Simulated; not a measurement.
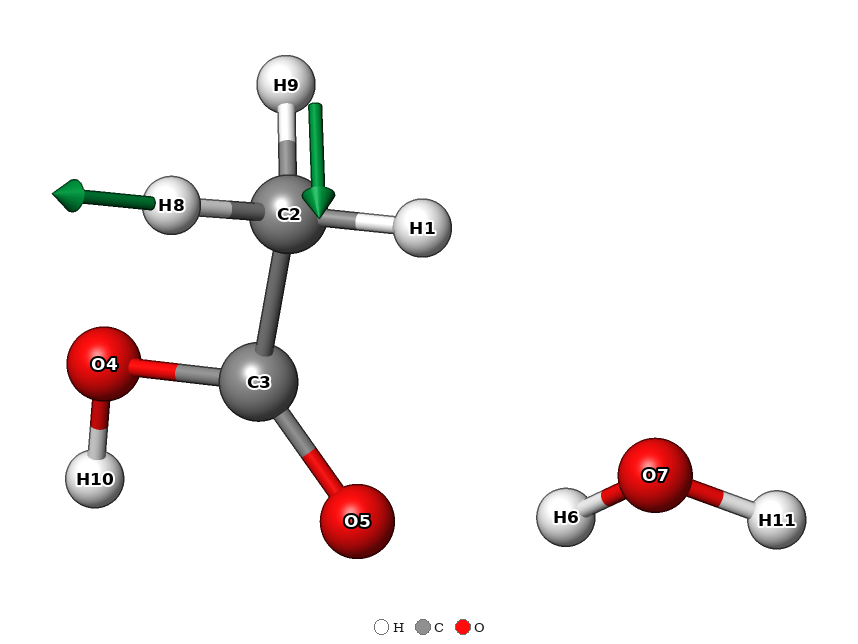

The arrows show one normal mode. Harmonic vibrations computed with RKS PBE0-D4/def2-TZVP at a stationary point of the same level.

Describe the motion.

Answer. Mostly out-of-phase stretching of 2 C–H bonds.

Estimate its harmonic wavenumber.

Answer. 3143 cm⁻¹; it is mode 23 of 27 counted from the lowest.

Time and hardware: the PBE0-D4/def2-TZVP vibrational analysis behind this (11 atoms in its input) needed 2.4 min on 4 threads of Intel Xeon Platinum 8259CL. The host was shared, and the program was a development build.
